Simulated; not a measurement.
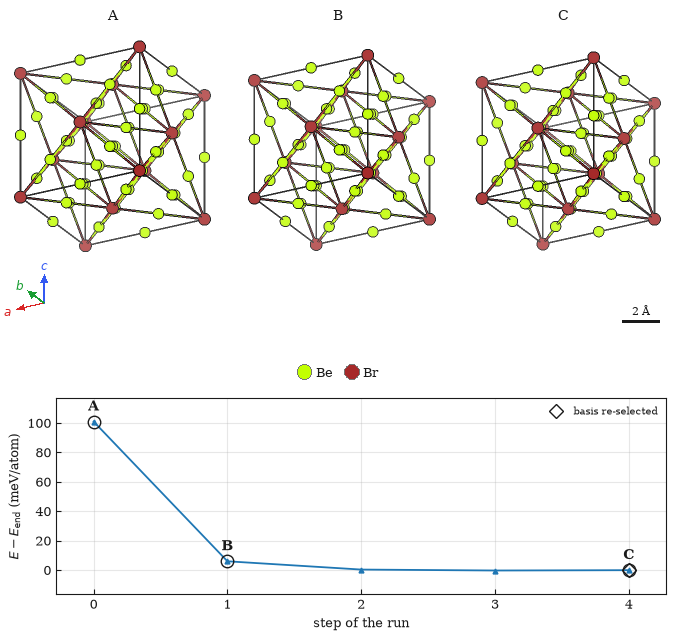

Frames of a relaxation of a crystal of Be$_{7}$Br (a generated structure, set up in Fm-3m) (coarse preliminary run), marked on the history of the run. Style: ball-and-stick. Shown: the conventional cell (4 times the calculation's cell), from a free direction. Lengths and directions refer to the drawn axes.

Method: DFT PBE, scalar-relativistic, plane waves, PAW.

Input file:
```yaml
crystal:
  lattice:
    - [0.0, 3.72155407, 3.72155407]
    - [3.72155407, 0.0, 3.72155407]
    - [3.72155407, 3.72155407, 0.0]
  atoms:
    - { symbol: Be, position: [0.5, 0.0, 0.0] }
    - { symbol: Be, position: [0.0, 0.5, 0.5] }
    - { symbol: Be, position: [0.0, 0.5, 0.0] }
    - { symbol: Be, position: [0.5, 0.0, 0.5] }
    - { symbol: Be, position: [0.0, 0.0, 0.5] }
    - { symbol: Be, position: [0.5, 0.5, 0.0] }
    - { symbol: Be, position: [0.5, 0.5, 0.5] }
    - { symbol: Br, position: [0.0, 0.0, 0.0] }
basis:
  ecutwfc: 420
kpoints:
  mp_grid: { grid: [4, 4, 4] }
hamiltonian:
  xc: pbe
scf:
  occupations: { method: gaussian, width: 0.1 }
  lower_state_search: "off"
output:
  forces: true
  stress: true
  eigenvalues: true
relax:
  adjacent_minimum: "off"
  f_tol: 0.04
  max_steps: 70
  cell: { stress_tol: 0.4 }
```

Launched with:
```bash
dft run input.yaml --threads 1 --pin off --max-ram 2048MiB --backend cpu --events-out ev --progress --plain --runs-dir out
```

Describe the path.

Answer. The energy falls by 101 meV per atom in 3 accepted moves (4 points after the start). All forces vanish by symmetry, so only the cell relaxes. Pressure: −12.02 GPa at the start and −0.10 GPa at the end. At 1 point the geometry stayed and the basis and grid were re-selected for the new cell (energy shift of 0.2 meV per atom at most each time). No atom moves by more than 0.005 Å relative to the cell. The drawn cell changes as follows: a = b = c 7.443 → 6.973 Å (−6.3 %); the volume changes by −17.8 %. Near-neighbour distances that change, for instance: Be1–Br8 2.632 → 2.465 Å. The space group stays Fm-3m (No. 225). Cost: 3.2 s on 1 thread of Intel(R) Xeon(R) 6975P-C (Granite Rapids) (shared host), peak memory 0.4 GiB. Energy changes below include the shifts from bases selected anew. From step 0 to 1: volume −13.9 %, energy −94.9 meV per atom. From step 1 to 4: volume −4.5 %, energy −6.0 meV per atom.

```json
{"step": "0", "E − E(0), meV/atom": "0.00", "pressure, GPa": "-12.02", "volume, Å³/atom": "12.886", "note": ""}
{"step": "1", "E − E(0), meV/atom": "-94.95", "pressure, GPa": "-3.78", "volume, Å³/atom": "11.092", "note": ""}
{"step": "2", "E − E(0), meV/atom": "-100.58", "pressure, GPa": "1.36", "volume, Å³/atom": "10.427", "note": ""}
{"step": "3", "E − E(0), meV/atom": "-101.21", "pressure, GPa": "-0.08", "volume, Å³/atom": "10.595", "note": ""}
{"step": "4", "E − E(0), meV/atom": "-101.00", "pressure, GPa": "-0.10", "volume, Å³/atom": "10.595", "note": "same geometry, new basis"}
```
